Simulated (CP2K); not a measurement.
# Core excitations of methyl acetate at the O K edge

The O K edge of one free molecule of methyl acetate (C₃H₆O₂), computed by linear-response time-dependent DFT in CP2K (PBE with 45 % exact exchange, aug-cc-pVDZ basis) at a relaxed geometry; the core level is corrected by the GW2X method. Each line is drawn as a Gaussian of 0.5 eV full width. Dashed lines mark the ionisation thresholds.

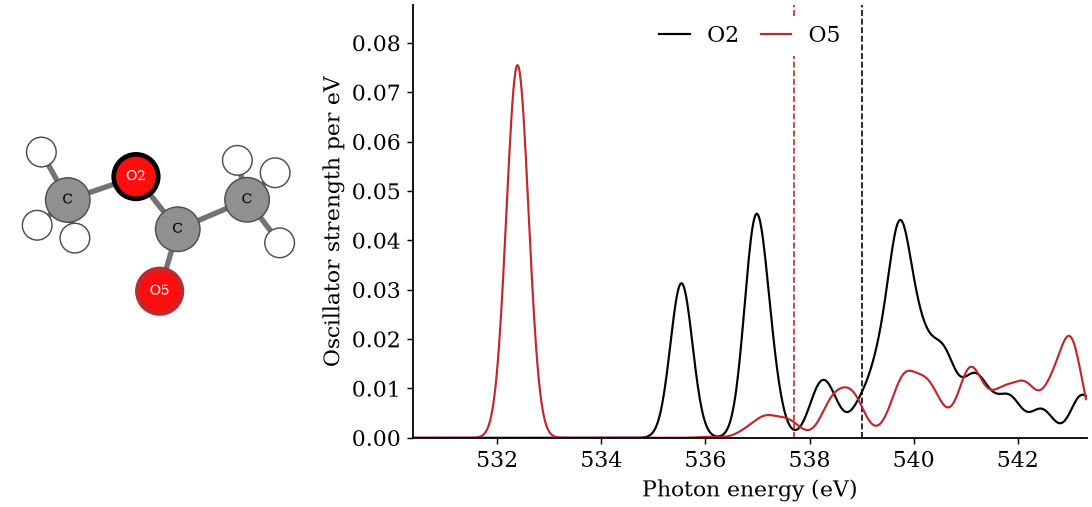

## Read from the plot

1. Which O atom has its first maximum at the lowest photon energy?
2. How far apart are the first maxima of O5 and O2?

## Answers

1. O5 (bonded to C), at 532.4 eV.
2. 3.1 eV.

The level of O2 is the deepest: its ionisation energy, 539.0 eV, exceeds that of O5 by 1.3 eV. Vibrations and relativity are left out; lines and thresholds can be off by up to about 3 eV. Past the threshold the finite basis replaces the continuum by separate lines, which shouldn't be read one by one.

The run (CP2K, core-level spectrum, PBEh(45%), all-electron, C3H6O2, 11 atoms, basis aug-cc-pVDZ) took 25 s on 4 threads of Arm Neoverse N1, shared host.
